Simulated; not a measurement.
**AlH4Cl2O2F: molecular dynamics**

The run: molecular dynamics of AlH4Cl2O2F. Method and program: UKS BHLYP/STO-3G.

It belongs to a series of runs on one base structure; here: dynamics from the start.

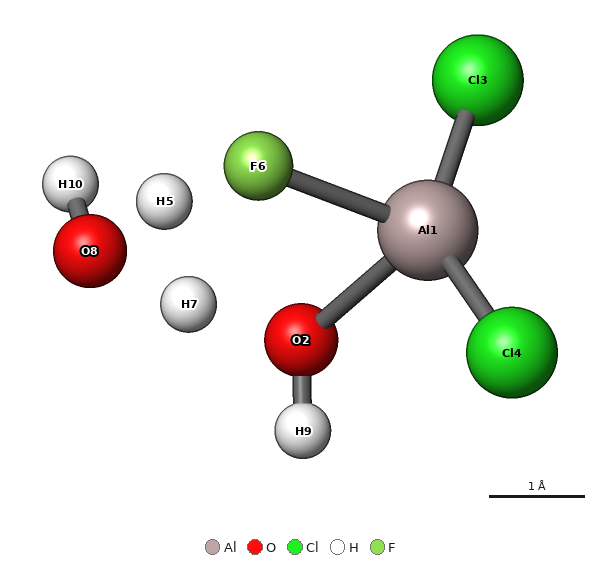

Fig. 1: The input geometry (ball-and-stick view, seen at a tilt; atoms are numbered from 1 in the order of the input). Sticks mark near contacts. Bond lengths as drawn: Al–Cl 2.02 Å, Al–F 2.11 Å, Al–O 2.18 Å and H–O 0.95 to 0.96 Å.

**Input file**
```yaml
crystal:
  periodic: [false, false, false]
  atoms:
    - { symbol: Al, position_ang: [-1.2218, -0.6729, -0.848] }
    - { symbol: O, position_ang: [0.4375, 0.7344, -0.9685] }
    - { symbol: Cl, position_ang: [-0.453, -2.4177, -1.503] }
    - { symbol: Cl, position_ang: [-2.9221, 0.3872, -1.0721] }
    - { symbol: H, position_ang: [0.2551, -0.1217, 1.4856] }
    - { symbol: F, position_ang: [-0.7477, -0.7303, 1.2093] }
    - { symbol: H, position_ang: [0.9999, 0.7433, 0.1776] }
    - { symbol: O, position_ang: [1.331, 0.5475, 1.3926] }
    - { symbol: H, position_ang: [0.2932, 1.64, -1.2332] }
    - { symbol: H, position_ang: [2.0279, -0.1098, 1.3596] }
magnetization:
  spin_polarized: true
basis:
  gaussian: { orbitals: STO-3G }
hamiltonian:
  xc: bhlyp
md:
  timestep: 0.5
  n_steps: 150
  ensemble: nve
  temperature: 300.0
  initial_velocities: maxwell_boltzmann
  seed: 575184
```

Hardware: 1 thread of Arm Neoverse V2, 24 GiB of memory available, shared host.

Launch command:
```bash
dft run input.yaml --threads 1 --pin off --max-ram 2048MiB --backend cpu --events-out ev --progress --plain --runs-dir out
```

**The program's output**
```
Error: YAML parse error: error: line 19 column 7: hamiltonian.xc: unknown variant `bhlyp`, expected one of `lda`, `lda-pw`, `pw92`, `pbe`, `pbesol`, `rpbe`, `revpbe`, `blyp`, `pbe0`, `revpbe0`, `b3lyp`, `b3lyp5`, `hse06`, `wpbeh`, `hiss`, `lc_wpbe`, `cam_b3lyp`, `hf`, `r2scan`, `r2scanh`, `r2scan0`, `r2scan50`
  --> <input>:19:7
   |
17 |   gaussian: { orbitals: STO-3G }
18 | hamiltonian:
19 |   xc: bhlyp
   |       ^ hamiltonian.xc: unknown variant `bhlyp`, expected one of `lda`, `lda-pw`, `pw92`, `pbe`, `pbesol`, `rpbe`, `revpbe`, `blyp`, `pbe0`, `revpbe0`, `b3lyp`, `b3lyp5`, `hse06`, `wpbeh`, `hiss`, `lc_wpbe`, `cam_b3lyp`, `hf`, `r2scan`, `r2scanh`, `r2scan0`, `r2scan50`
20 | md:
21 |   timestep: 0.5
   |
```

**What the run reported**

```json
{"quantity": "outcome", "value": "refused by the program"}
```

**What went wrong**

The program refused the input: “YAML parse error: error: line 19 column 7: hamiltonian.xc: unknown variant `bhlyp`, expected one of `lda`, `lda-pw`, `pw92`, `pbe`, `pbesol`, `rpbe`, `revpbe`, `blyp`, `pbe0`, `revpbe0`, `b3lyp`, `b3lyp5`, `hse06`, `wpbeh`, `hiss`, `lc_wpbe`, `cam_b3lyp`, `hf`, `r2scan`, `r2scanh`, `r2scan0`, `r2scan50` --> …”

Time and hardware: the BHLYP/STO-3G dynamics run behind this (10 atoms in its input) lasted 0.01 s of wall time on one thread of Arm Neoverse V2. The machine was shared with other jobs. The program was a development build.
